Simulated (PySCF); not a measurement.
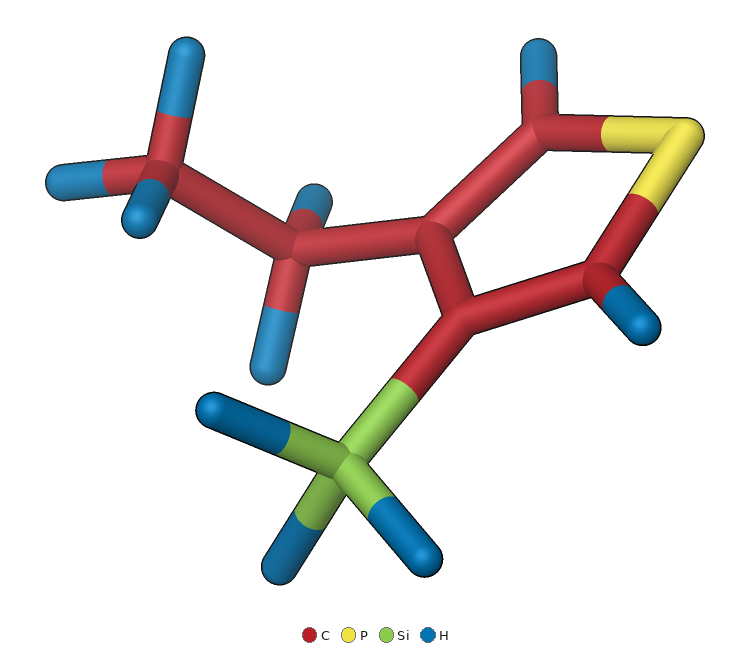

State: charge −1, singlet. The geometry was computed by an optimisation with GFN2-xTB. No frequency run is at hand to confirm it as a minimum. Level of theory: PBE0/def2-SVPD, gas phase (PySCF 2.14.0).

Give the HOMO energy (Kohn–Sham orbital) at this level.

−0.84 eV.

Estimate the mean static polarisability.

139.8 bohr³.

The geometry is semi-empirical. Around P, Si such bond lengths and angles can be off by a tenth of an ångström or more and by several degrees, and values that hang on the shape move with them.

The TDDFT PBE0/def2-SVPD run behind this (18 atoms in its input) needed 45 s (wall time) on one thread of Arm Neoverse V2, with a peak memory of 1 GiB. The host was shared with other jobs.
